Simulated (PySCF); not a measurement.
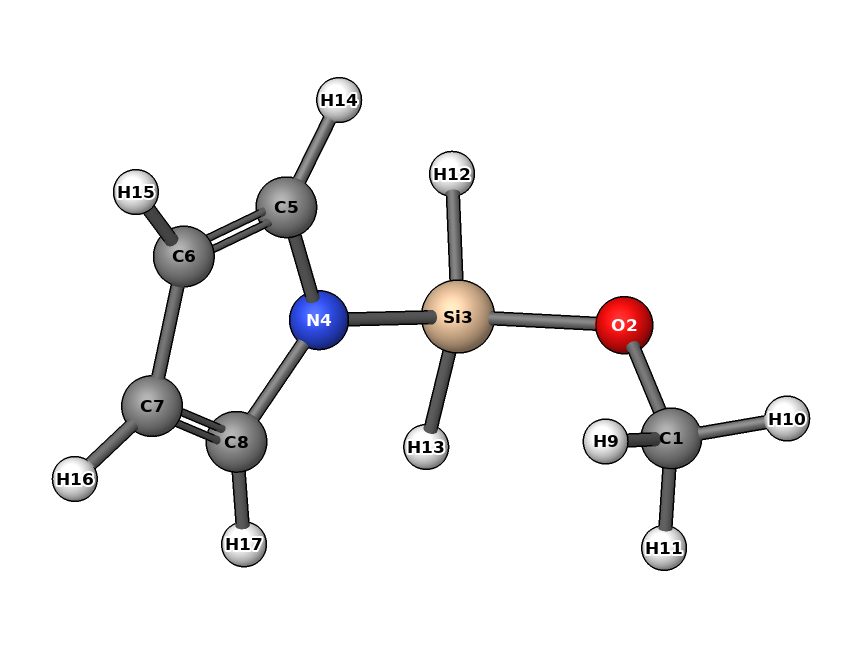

The questions are on isotropic NMR shieldings of the C atoms. Computed geometry: PBE0-D3(BJ)/def2-SVP optimisation. No frequency run is at hand to confirm it as a minimum. Properties computed with GIAO PBE0/pcSseg-1 NMR shielding, non-relativistic, IEF-PCM water (PySCF 2.14.0).

Q: Which C atom is the most shielded (lowest chemical shift)?

A: C1 (131.8 ppm).

Q: Which C atom is the least shielded (highest chemical shift)?

A: C8 (53.6 ppm).

Q: How wide is the range of C shifts?

A: 78.2 ppm.

Give the isotropic NMR shieldings of the C atoms atom by atom.

| atom | σ (ppm) |
| --- | --- |
| C1 | 131.8 |
| C5 | 55.6 |
| C6 | 66.6 |
| C7 | 68.6 |
| C8 | 53.6 |

Timing: the PBE0/pcSseg-1 NMR shielding run behind this (17 atoms in its input) took 67 s on one thread (processor not recorded).
